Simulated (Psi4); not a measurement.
# Cl2H2SSi (SMILES S[SiH](Cl)Cl) at TPSSh/def2-SVPD (density fitting, sweep point 6)

Wanted: the energy of Cl2H2SSi. Input form: a Python script.

The calculation is run with Psi4 1.11.

## (1) The molecule

Cl2H2SSi: 6 atoms, total charge 0, spin state singlet. SMILES: `S[SiH](Cl)Cl`. Geometry: relaxed at PBE0-D4/def2-TZVP.

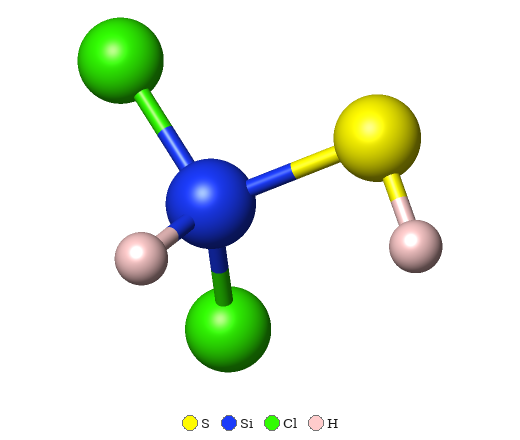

Viewed from a chosen angle; sulfur yellow, silicon blue, chlorine green, hydrogen pink.

## (2) A single-point energy at TPSSh/def2-SVPD (density fitting, sweep point 6)

Contents of job.py:

```python
import psi4

psi4.set_memory(1600000000)
psi4.set_num_threads(1)
psi4.set_output_file('output.dat', False)

m = psi4.geometry("""
S     -1.479200     0.743900    -0.447400
Si     0.298900    -0.115500     0.304700
Cl    -0.078900    -0.550300     2.257200
Cl     0.810100    -1.815900    -0.703600
H     -0.968900     0.884900    -1.684800
H      1.460000     0.788900     0.227800
units angstrom
symmetry c1
""")

options = {'basis': 'def2-SVPD', 'scf_type': 'df', 'guess': 'sap'}
psi4.set_options(options)

E, wfn = psi4.energy("TPSSH", return_wfn=True)
print(f'TPSSH energy: {E:.10f} Eh')
for k, v in sorted(psi4.core.scalar_variables().items()):
    print(f'{k:45s} {v:18.10f}')
```

The run is started by

```console
$ python job.py
```

output.dat:

```text
Psi4 1.11 release

   => Loading Basis Set <=

    Name: DEF2-SVPD
    Role: ORBITAL
    Keyword: BASIS

         ---------------------------------------------------------
                                   SCF
                              RKS Reference
                        1 Threads,   1525 MiB Core
         ---------------------------------------------------------

  ==> Geometry <==

    Molecular point group: c1
    Full point group: C1

    Geometry (in Angstrom), charge = 0, multiplicity = 1:

       Center              X                  Y                   Z               Mass
    ------------   -----------------  -----------------  -----------------  -----------------
         S           -1.381653473501     1.202600785135    -0.804326712880    31.972071174400
         SI           0.396446526499     0.343200785135    -0.052226712880    27.976926534650
         CL           0.018646526499    -0.091599214865     1.900273287120    34.968852682000
         CL           0.907646526499    -1.357199214865    -1.060526712880    34.968852682000
         H           -0.871353473501     1.343600785135    -2.041726712880     1.007825032230
         H            1.557546526499     1.247600785135    -0.129126712880     1.007825032230

  Running in c1 symmetry.

  Rotational constants: A =      0.08267  B =      0.07785  C =      0.04313 [cm^-1]
  Rotational constants: A =   2478.51374  B =   2333.74797  C =   1292.90074 [MHz]
  Nuclear repulsion =  338.953449621392451

  Charge       = 0
  Multiplicity = 1
  Electrons    = 66
  Nalpha       = 33
  Nbeta        = 33

  ==> Algorithm <==

  SCF Algorithm Type is DF.
  DIIS enabled.
  MOM disabled.
  Fractional occupation disabled.
  Guess Type is SAP.
  Energy threshold   = 1.00e-06
  Density threshold  = 1.00e-06
  Integral threshold = 1.00e-12

  ==> Primary Basis <==

[... 56 lines left out ...]
    Weights Tolerance      =       1.00E-15
[... 59 lines left out ...]
    Weights Tolerance      =       1.00E-15
[... 11 lines left out ...]
                           Total Energy        Delta E     RMS |[F,P]|
[... 1 line left out ...]
   @DF-RKS iter   1: -1608.01126582629900   -1.60801e+03   1.03344e-02 ADIIS/DIIS
   @DF-RKS iter   2: -1607.20624634231717    8.05019e-01   1.31637e-02 ADIIS/DIIS
   @DF-RKS iter   3: -1608.99189009331121   -1.78564e+00   6.90977e-04 ADIIS/DIIS
   @DF-RKS iter   4: -1608.99317074778992   -1.28065e-03   6.54497e-04 ADIIS/DIIS
   @DF-RKS iter   5: -1608.99752700957174   -4.35626e-03   7.32281e-05 DIIS
   @DF-RKS iter   6: -1608.99757162151195   -4.46119e-05   2.05790e-05 DIIS
   @DF-RKS iter   7: -1608.99757518280921   -3.56130e-06   7.20128e-06 DIIS
   @DF-RKS iter   8: -1608.99757567739834   -4.94589e-07   1.32405e-06 DIIS
   @DF-RKS iter   9: -1608.99757569320195   -1.58036e-08   4.41674e-07 DIIS
  Energy and wave function converged.
[... 1 line left out ...]
  ==> Post-Iterations <==

   Electrons on quadrature grid:
      Ntotal   =   66.0000058867 ; deviation = 5.887e-06

    Orbital Energies [Eh]
    ---------------------

    Doubly Occupied:

       1A   -101.382182     2A   -101.379641     3A    -88.732239
       4A    -66.090284     5A     -9.406437     6A     -9.403972
       7A     -7.896686     8A     -7.159634     9A     -7.157038
[... 7 lines of this table left out ...]
      31A     -0.327065    32A     -0.317520    33A     -0.277585

    Virtual:

      34A     -0.027189    35A     -0.018819    36A     -0.013501
      37A     -0.002071    38A      0.022872    39A      0.035973
      40A      0.044565    41A      0.053151    42A      0.066232
[... 25 lines of this table left out ...]
     118A      1.810274   119A      1.826775   120A      2.213450
     121A      2.249944

    Final Occupation by Irrep:
              A
    DOCC [    33 ]
    NA   [    33 ]
    NB   [    33 ]

  @DF-RKS Final Energy: -1608.99757569320195

   => Energetics <=

    Nuclear Repulsion Energy =            338.9534496213924513
    One-Electron Energy =               -2897.4957319507561806
    Two-Electron Energy =                1043.3696014728996033
    DFT Exchange-Correlation Energy =     -93.8248948367377693
    Empirical Dispersion Energy =           0.0000000000000000
    VV10 Nonlocal Energy =                  0.0000000000000000
    Total Energy =                      -1608.9975756932019522

Computation Completed

Properties will be evaluated at   0.000000,   0.000000,   0.000000 [a0]

Properties computed using the SCF density matrix

 Multipole Moments:

 ------------------------------------------------------------------------------------
     Multipole            Electronic (a.u.)      Nuclear  (a.u.)        Total (a.u.)
 ------------------------------------------------------------------------------------

 L = 1.  Multiply by 2.5417464519 to convert [e a0] to [Debye]
 Dipole X            :          0.4076070           -0.2324916            0.1751154
 Dipole Y            :         -3.4017657            3.7946680            0.3929023
 Dipole Z            :          2.4173129           -2.8262046           -0.4088916
 Magnitude           :                                                    0.5934896

 ------------------------------------------------------------------------------------

	total time  =         10 seconds =       0.17 minutes
```

On the terminal:

```text
TPSSH energy: -1608.9975756932 Eh
CURRENT ENERGY                                  -1608.9975756932
CURRENT REFERENCE ENERGY                        -1608.9975756932
DD SOLVATION ENERGY                                 0.0000000000
DFT FUNCTIONAL TOTAL ENERGY                     -1608.9975756932
DFT TOTAL ENERGY                                -1608.9975756932
DFT VV10 ENERGY                                     0.0000000000
DFT XC ENERGY                                     -93.8248948367
GRID ELECTRONS ALPHA                               33.0000029433
GRID ELECTRONS BETA                                33.0000029433
GRID ELECTRONS TOTAL                               66.0000058867
NUCLEAR REPULSION ENERGY                          338.9534496214
ONE-ELECTRON ENERGY                             -2897.4957319508
PCM POLARIZATION ENERGY                             0.0000000000
PE ENERGY                                           0.0000000000
SCF ITERATION ENERGY                            -1608.9975756932
SCF ITERATIONS                                      9.0000000000
SCF TOTAL ENERGY                                -1608.9975756932
TWO-ELECTRON ENERGY                              1043.3696014729
XC GRID RADIAL POINTS                              75.0000000000
XC GRID SPHERICAL POINTS                          302.0000000000
XC GRID TOTAL POINTS                           130036.0000000000
```

Run time: 12 s. Hardware: 1 thread of Intel Xeon Platinum 8488C (Sapphire Rapids), shared host; peak memory 1.2 GiB.

## (3) Results

Level: TPSSh/def2-SVPD (density fitting, sweep point 6).

| quantity | value |
| --- | --- |
| total energy | -1608.99758 Eh |
| dipole moment | 1.51 D |
| HOMO energy | -7.55 eV |
| LUMO energy | -0.74 eV |
| HOMO–LUMO gap | 6.81 eV |
